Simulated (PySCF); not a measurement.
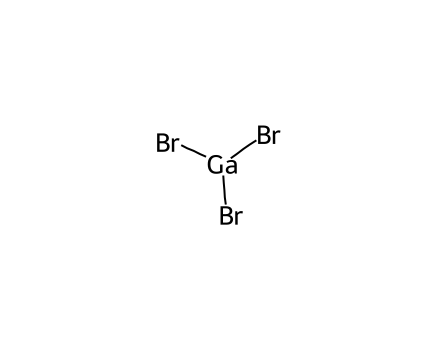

Structural formula above. The geometry was computed by an optimisation with PBE0-D3(BJ)/def2-SVP. No frequency run is at hand to confirm it as a minimum.

Describe the 3D structure.

Formula GaBr3. As SMILES it reads `[Br][Ga]([Br])[Br]`. All atoms lie on one plane. Coordination: 1 Ga trigonal planar.

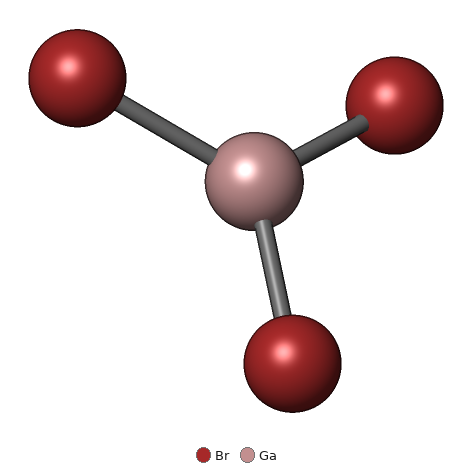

Time and hardware: the PBE0-D3(BJ)/def2-SVP geometry optimisation behind this needed 5.2 min (wall time) on one thread of Arm Neoverse V1. Shared host.
